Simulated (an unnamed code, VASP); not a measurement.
**Cross-check of GaAs (GaAs(110)) between VASP and the unnamed code**

Aim: how closely do two programs agree when they are given the same cell, functional and k mesh? The structure shown is the end of the VASP relaxation below.

Program: the unnamed code. Level of theory: plane waves, with VASP 6.6.1 beside it; single point at PBE and band structure at PBE. Results are calculated unless marked as measured.

### Step 1. The starting structure

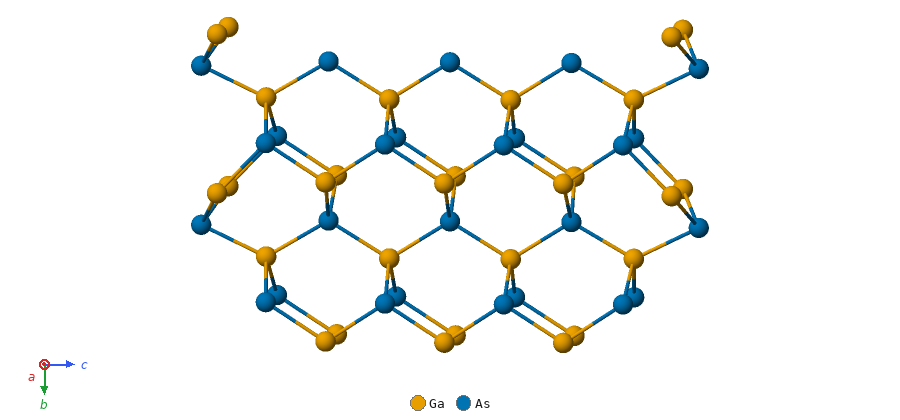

Start, viewed from the side, with the c axis across the page; gallium orange, arsenic blue. 1×2×1 cells are drawn. Some periodic images of atoms are drawn too.

The cell holds 18 atoms: 9 Ga and 9 As. Its edges and angles: a = 3.911 Å, b = 5.530 Å, c = 32.717 Å, α = 90.0°, β = 90.0°, γ = 90.0°. It derives from GaAs. As first built, before any earlier steps moved the atoms: 9 layers, strained by -4 % in the plane. Vacuum lies along c.

### Step 2. VASP: relaxation, PBE

This run makes the geometry at which the two programs are then compared.

Lines of VASP's logs that name or quote its potential files are left out.

INCAR reads:

```
SYSTEM = GaAs
PREC = Normal
ENCUT = 320
EDIFF = 1E-05
NELM = 120
ISMEAR = 0
SIGMA = 0.03
LREAL = Auto
ALGO = Fast
GGA = PE
NBANDS = 54
LORBIT = 11
LWAVE = .FALSE.
LCHARG = .FALSE.
KPAR = 2
NCORE = 2
IBRION = 2
NSW = 60
ISIF = 2
EDIFFG = -0.03
POTIM = 0.4
MAXMIX = 40
IDIPOL = 3
LDIPOL = .TRUE.
DIPOL = 0.5 0.5 0.5
```

POSCAR reads:

```
GaAs
1.0
    3.9105150539      0.0000000000      0.0000000000
    0.0000000000      5.5303034250      0.0000000000
    0.0000000000      0.0000000000     32.7170818320
Ga As
9 9
Direct
    0.0000000000      0.0000000000      0.2445205900
    0.5000000000      0.5000000000      0.3083904400
    0.0000000000      0.0000000000      0.3722602900
    0.5000000000      0.5000000000      0.4361301500
    0.0000000000      0.0000000000      0.5000000000
    0.5000000000      0.5000000000      0.5638698500
    0.0000000000      0.0000000000      0.6277397100
    0.5000000000      0.5000000000      0.6916095600
    0.0000000000      0.0000000000      0.7554794100
    0.0000000000      0.7500000000      0.3083904400
    0.5000000000      0.2500000000      0.2445205900
    0.0000000000      0.7500000000      0.4361301500
    0.5000000000      0.2500000000      0.3722602900
    0.0000000000      0.7500000000      0.5638698500
    0.5000000000      0.2500000000      0.5000000000
    0.0000000000      0.7500000000      0.6916095600
    0.5000000000      0.2500000000      0.6277397100
    0.5000000000      0.2500000000      0.7554794100
```

KPOINTS reads:

```
Automatic mesh
0
Gamma
6 5 1
0 0 0
```

PAW data sets: Ga and As (PBE family, release 64).

On the command line:

```console
$ mpirun -np 4 vasp_std
```

Numbers of over 12 decimals in the logs are rounded to 6 here.

Output:

```text
[banner, memory and clock lines left out]
running    4 mpi-ranks, on    1 nodes
 distrk:  each k-point on    2 cores,    2 groups
 distr:  one band on    2 cores,    1 groups

 POSCAR found type information on POSCAR GaAs
 POSCAR found :  2 types and      18 ions
 LDA part: xc-table for (Slater+PW92), standard interpolation
 POSCAR, INCAR and KPOINTS ok, starting setup
 FFT: planning ... GRIDC
 FFT: planning ... GRID_SOFT
 FFT: planning ... GRID
 WAVECAR not read
 entering main loop
       N       E                     dE             d eps       ncg     rms          rms(c)
DAV:   1     0.298081316704E+03    0.29808E+03   -0.18809E+04  1312   0.693E+02
DAV:   2    -0.384191764918E+02   -0.33650E+03   -0.32433E+03  1730   0.149E+02
DAV:   3    -0.720370164273E+02   -0.33618E+02   -0.33188E+02  1554   0.494E+01
DAV:   4    -0.732808801660E+02   -0.12439E+01   -0.12397E+01  1744   0.106E+01
DAV:   5    -0.733173763033E+02   -0.36496E-01   -0.36479E-01  1642   0.172E+00    0.117E+01
RMM:   6    -0.713341828710E+02    0.19832E+01   -0.21095E+00  1296   0.322E+00    0.671E+00
RMM:   7    -0.710042976593E+02    0.32989E+00   -0.27994E+00  1296   0.368E+00    0.155E+00
RMM:   8    -0.709482827497E+02    0.56015E-01   -0.33418E-01  1296   0.163E+00    0.340E-01
RMM:   9    -0.709444447230E+02    0.38380E-02   -0.25386E-02  1336   0.524E-01    0.164E-01
RMM:  10    -0.709451824474E+02   -0.73772E-03   -0.87089E-03  1367   0.250E-01    0.900E-02
RMM:  11    -0.709458752105E+02   -0.69276E-03   -0.20491E-03  1319   0.128E-01    0.424E-02
RMM:  12    -0.709461742944E+02   -0.29908E-03   -0.68798E-04  1306   0.743E-02    0.356E-02
RMM:  13    -0.709463820204E+02   -0.20773E-03   -0.44140E-04  1306   0.489E-02    0.155E-02
RMM:  14    -0.709466464645E+02   -0.26444E-03   -0.17932E-04  1218   0.295E-02    0.133E-02
RMM:  15    -0.709467313130E+02   -0.84849E-04   -0.47047E-05   999   0.159E-02    0.738E-03
RMM:  16    -0.709467755891E+02   -0.44276E-04   -0.30976E-05   956   0.115E-02    0.257E-03
RMM:  17    -0.709468174471E+02   -0.41858E-04   -0.10071E-05   900   0.677E-03    0.279E-03
RMM:  18    -0.709468409988E+02   -0.23552E-04   -0.36741E-06   665   0.356E-03    0.105E-03
RMM:  19    -0.709468749313E+02   -0.33933E-04   -0.29017E-06   667   0.347E-03    0.139E-03
RMM:  20    -0.709468849741E+02   -0.10043E-04   -0.42383E-07   470   0.212E-03    0.400E-04
RMM:  21    -0.709468940068E+02   -0.90326E-05   -0.52399E-07   474   0.219E-03
   1 F= -.70946894E+02 E0= -.70946893E+02  d E =-.709469E+02
[... from here on, the cycles between the ionic steps are left out ...]
   2 F= -.71350516E+02 E0= -.71350512E+02  d E =-.403622E+00
   3 F= -.71597963E+02 E0= -.71597900E+02  d E =-.651069E+00
  10 F= -.72425021E+02 E0= -.72425021E+02  d E =-.175374E-01
  11 F= -.72432272E+02 E0= -.72432272E+02  d E =-.247889E-01
  12 F= -.72441020E+02 E0= -.72441020E+02  d E =-.874821E-02
  13 F= -.72441680E+02 E0= -.72441680E+02  d E =-.940835E-02
  14 F= -.72445265E+02 E0= -.72445265E+02  d E =-.358480E-02
  15 F= -.72445532E+02 E0= -.72445532E+02  d E =-.385183E-02
  16 F= -.72447591E+02 E0= -.72447591E+02  d E =-.205873E-02
  17 F= -.72447836E+02 E0= -.72447836E+02  d E =-.230409E-02
  18 F= -.72448963E+02 E0= -.72448963E+02  d E =-.112634E-02
  19 F= -.72449063E+02 E0= -.72449063E+02  d E =-.122671E-02
 curvature:  -3.95 expect dE=-0.155E-02 dE for cont linesearch -0.988E-08
 trial: gam= 0.20713 g(F)=  0.393E-03 g(S)=  0.000E+00 ort = 0.272E-05 (trialstep = 0.189E+01)
 search vector abs. value=  0.521E-03
 bond charge predicted
       N       E                     dE             d eps       ncg     rms          rms(c)
DAV:   1    -0.724495202999E+02   -0.46440E-03   -0.17960E-02  1386   0.404E-01    0.425E-02
RMM:   2    -0.724495114857E+02    0.88142E-05   -0.10433E-03  1296   0.953E-02    0.209E-02
RMM:   3    -0.724495653715E+02   -0.53886E-04   -0.15608E-04  1304   0.396E-02    0.199E-02
RMM:   4    -0.724496122058E+02   -0.46834E-04   -0.29231E-05   976   0.168E-02    0.113E-02
RMM:   5    -0.724496268046E+02   -0.14599E-04   -0.84007E-06   865   0.869E-03    0.652E-03
RMM:   6    -0.724496277400E+02   -0.93538E-06   -0.27970E-06   820   0.498E-03
  20 F= -.72449628E+02 E0= -.72449628E+02  d E =-.564711E-03
 trial-energy change:   -0.000565  1 .order   -0.000527   -0.000743   -0.000312
 step:   3.2573(harm=  3.2573)  dis= 0.00466  next Energy=   -72.449703 (dE=-0.640E-03)
 reached required accuracy - stopping structural energy minimisation
```

From OUTCAR (step 2):

```text
ion  position               nearest neighbor table
   1  0.000  0.000  0.245-  11 2.39  11 2.39  10 2.51
   2  0.500  0.500  0.308-  10 2.39  10 2.39  11 2.51  13 2.51
   3  0.000  0.000  0.372-  13 2.39  13 2.39  10 2.51  12 2.51
   4  0.500  0.500  0.436-  12 2.39  12 2.39  15 2.51  13 2.51
   5  0.000  0.000  0.500-  15 2.39  15 2.39  12 2.51  14 2.51
   6  0.500  0.500  0.564-  14 2.39  14 2.39  15 2.51  17 2.51
   7  0.000  0.000  0.628-  17 2.39  17 2.39  16 2.51  14 2.51
   8  0.500  0.500  0.692-  16 2.39  16 2.39  18 2.51  17 2.51
   9  0.000  0.000  0.755-  18 2.39  18 2.39  16 2.51
  10  0.000  0.750  0.308-   2 2.39   2 2.39   1 2.51   3 2.51
  11  0.500  0.250  0.245-   1 2.39   1 2.39   2 2.51
  12  0.000  0.750  0.436-   4 2.39   4 2.39   5 2.51   3 2.51
  13  0.500  0.250  0.372-   3 2.39   3 2.39   2 2.51   4 2.51
  14  0.000  0.750  0.564-   6 2.39   6 2.39   5 2.51   7 2.51
  15  0.500  0.250  0.500-   5 2.39   5 2.39   6 2.51   4 2.51
  16  0.000  0.750  0.692-   8 2.39   8 2.39   9 2.51   7 2.51
  17  0.500  0.250  0.628-   7 2.39   7 2.39   8 2.51   6 2.51
  18  0.500  0.250  0.755-   9 2.39   9 2.39   8 2.51

  LATTYP: Found a simple orthorhombic cell.
 ALAT       =     3.9105150539
 B/A-ratio  =     1.4142135624
 C/A-ratio  =     8.3664380219

 Subroutine GETGRP returns: Found  4 space group operations
 (whereof  4 operations were pure point group operations)

The static configuration has the point symmetry C_2v.

 Found     12 irreducible k-points:

   k-points           NKPTS =     12   k-points in BZ     NKDIM =     12   number of bands    NBANDS=     54

   dimension x,y,z NGX =    18 NGY =   24 NGZ =  144
   dimension x,y,z NGXF=    36 NGYF=   48 NGZF=  288

   ENCUT  =  320.0 eV  23.52 Ry    4.85 a.u.   5.70  8.07 47.72*2*pi/ulx,y,z

   NELECT =      72.0000    total number of electrons

 k-points in reciprocal lattice and weights: Automatic mesh
   0.00000000  0.00000000  0.00000000       0.033
   0.16666667  0.00000000  0.00000000       0.067
   0.33333333  0.00000000  0.00000000       0.067
   0.50000000  0.00000000  0.00000000       0.033
   0.00000000  0.20000000  0.00000000       0.067
   0.16666667  0.20000000  0.00000000       0.133
   0.33333333  0.20000000  0.00000000       0.133
   0.50000000  0.20000000  0.00000000       0.067
   0.00000000  0.40000000  0.00000000       0.067
   0.16666667  0.40000000  0.00000000       0.133
   0.33333333  0.40000000  0.00000000       0.133
   0.50000000  0.40000000  0.00000000       0.067

 dipolmoment           0.000000      0.000000      0.000000 electrons x Angstroem

 average (electrostatic) potential at core
       1 -18.0453       2 -17.8345       3 -17.7807       4 -17.8081       5 -17.7824
       6 -17.8081       7 -17.7807       8 -17.8345       9 -18.0453      10 -54.6945
      11 -54.4114      12 -54.6232      13 -54.6151      14 -54.6232      15 -54.6217
      16 -54.6945      17 -54.6151      18 -54.4114

 E-fermi :  -0.0402

 k-point     1 :       0.0000    0.0000    0.0000
  band No.  band energies     occupation
    ...
     32      -0.9584      2.00000
     33      -0.6999      2.00000
     34      -0.6039      2.00000
     35      -0.3451      2.00000
     36      -0.2174      2.00000
     37       0.4526      0.00000
     38       0.7025      0.00000
     39       1.1470      0.00000
     40       1.4636      0.00000
     41       1.4902      0.00000
    ...

 k-point     2 :       0.1667    0.0000    0.0000
  band No.  band energies     occupation
    ...
     32      -1.6396      2.00000
     33      -1.4417      2.00000
     34      -1.3465      2.00000
     35      -1.0357      2.00000
     36      -1.0140      2.00000
     37       0.8796      0.00000
     38       1.2421      0.00000
     39       1.4105      0.00000
     40       1.9679      0.00000
     41       2.2356      0.00000
    ...

 k-point     3 :       0.3333    0.0000    0.0000
  band No.  band energies     occupation
    ...
     32      -2.2417      2.00000
     33      -2.0571      2.00000
     34      -1.8871      2.00000
     35      -1.6734      2.00000
     36      -1.3922      2.00000
     37       0.7826      0.00000
     38       0.9189      0.00000
     39       1.4889      0.00000
     40       1.5114      0.00000
     41       1.6916      0.00000
    ...

  Total       14.4421203      8.6380509     -0.3442076      0.0000000      0.0000000      0.0000000
  in kB       32.7027337     19.5600004     -0.7794237      0.0000000      0.0000000      0.0000000
  external PRESSURE =      17.1611035 kB  Pullay stress =       0.0000000 kB

  energy-cutoff  :      320.00
  volume of cell :      707.55
      direct lattice vectors                 reciprocal lattice vectors
     3.910515054  0.000000000  0.000000000     0.255720790  0.000000000  0.000000000
     0.000000000  5.530303425  0.000000000     0.000000000  0.180821905  0.000000000
     0.000000000  0.000000000 32.717081832     0.000000000  0.000000000  0.030565073

 POSITION                                       TOTAL-FORCE (eV/Angst)
 -----------------------------------------------------------------------------------
      0.00000      0.31504      8.43431        -0.000000      0.003021      0.000746
      1.95526      2.62914      9.94931         0.000000      0.018814      0.015724
      0.00000      5.44242     12.21575         0.000000     -0.000315     -0.012938
      1.95526      2.67065     14.24203         0.000000     -0.003784     -0.005328
      0.00000      5.45613     16.35854         0.000000     -0.018152      0.000000
      1.95526      2.67065     18.47505         0.000000     -0.003784      0.005328
      0.00000      5.44242     20.50133         0.000000     -0.000315      0.012938
      1.95526      2.62914     22.76778         0.000000      0.018814     -0.015724
      0.00000      0.31504     24.28277        -0.000000      0.003021     -0.000746
      0.00000      4.09034     10.13174         0.000000      0.009189      0.000392
      1.95526      1.53953      7.68550         0.000000     -0.000671      0.022338
      0.00000      4.11460     14.28717         0.000000     -0.009493     -0.015938
      1.95526      1.36484     12.12572        -0.000000      0.001067      0.002934
      0.00000      4.11460     18.42991         0.000000     -0.009493      0.015938
      1.95526      1.36605     16.35854         0.000000     -0.017507      0.000000
      0.00000      4.09034     22.58534         0.000000      0.009189     -0.000392
      1.95526      1.36484     20.59136        -0.000000      0.001067     -0.002934
      1.95526      1.53953     25.03158         0.000000     -0.000671     -0.022338
 -----------------------------------------------------------------------------------
    total drift:                                0.000000      0.005785      0.000011

  FREE ENERGIE OF THE ION-ELECTRON SYSTEM (eV)
  ---------------------------------------------------
  free  energy   TOTEN  =       -72.4496277400 eV

  energy  without entropy=      -72.4496277400  energy(sigma->0) =      -72.44962774

 reached required accuracy - stopping structural energy minimisation

 vacuum level on the upper side and lower side of the slab         4.286         4.286

 total charge
# of ion       s       p       d       tot
------------------------------------------
    1        1.152   1.022   0.107   2.280
    2        1.085   1.154   0.132   2.372
    3        1.090   1.192   0.138   2.421
    4        1.089   1.183   0.137   2.409
    5        1.090   1.204   0.140   2.433
    6        1.089   1.183   0.137   2.409
    7        1.090   1.192   0.138   2.421
    8        1.085   1.154   0.132   2.372
    9        1.152   1.022   0.107   2.280
   10        1.216   1.590   0.029   2.835
   11        1.266   1.477   0.025   2.769
   12        1.212   1.603   0.029   2.844
   13        1.215   1.585   0.027   2.828
   14        1.212   1.603   0.029   2.844
   15        1.213   1.596   0.028   2.837
   16        1.216   1.590   0.029   2.835
   17        1.215   1.585   0.027   2.828
   18        1.266   1.477   0.025   2.769
--------------------------------------------------
tot         20.954  24.414   1.414  46.783

[... 3 further parts left out ...]
```

CONTCAR:

```
GaAs
   1.00000000000000
     3.9105150539000002    0.0000000000000000    0.0000000000000000
     0.0000000000000000    5.5303034249999996    0.0000000000000000
     0.0000000000000000    0.0000000000000000   32.7170818319999981
  Ga              As
     9     9
Direct
     0.0000000000000000    0.0569659718505646    0.2577952731347456
     0.5000000000000000    0.4754069305050640    0.3041012774095979
     0.0000000000000000    0.9841086481000526    0.3733753295107147
     0.5000000000000000    0.4829120903218692    0.4353087814745457
     0.0000000000000000    0.9865878114754337    0.5000000000000000
     0.5000000000000000    0.4829120903218692    0.5646912185254542
     0.0000000000000000    0.9841086481000526    0.6266246704892852
     0.5000000000000000    0.4754069305050640    0.6958987225904020
     0.0000000000000000    0.0569659718505646    0.7422047268652544
     0.0000000000000000    0.7396234293127890    0.3096775146377144
     0.5000000000000000    0.2783799918598745    0.2349078439135170
     0.0000000000000000    0.7440098999018891    0.4366883973970226
     0.5000000000000000    0.2467936598726035    0.3706235528940894
     0.0000000000000000    0.7440098999018891    0.5633116026029773
     0.5000000000000000    0.2470109450751536    0.5000000000000000
     0.0000000000000000    0.7396234293127890    0.6903224853622857
     0.5000000000000000    0.2467936598726035    0.6293764471059102
     0.5000000000000000    0.2783799918598745    0.7650921560864830
```

(Part 1 of 3 ends here.)

[Lines on the potential files, build, host, timing and source positions are cut from VASP's logs without a mark.]

[Logs are printed without paths, hosts, clocks, repeated set-up lines and the standing remarks that a program may print on its own settings, such as how far it seeks lower states.]

[Hosts, paths, dates, database ids (printed as entryN), source tags and the programs' standing remarks are cut or masked in the printed files.]
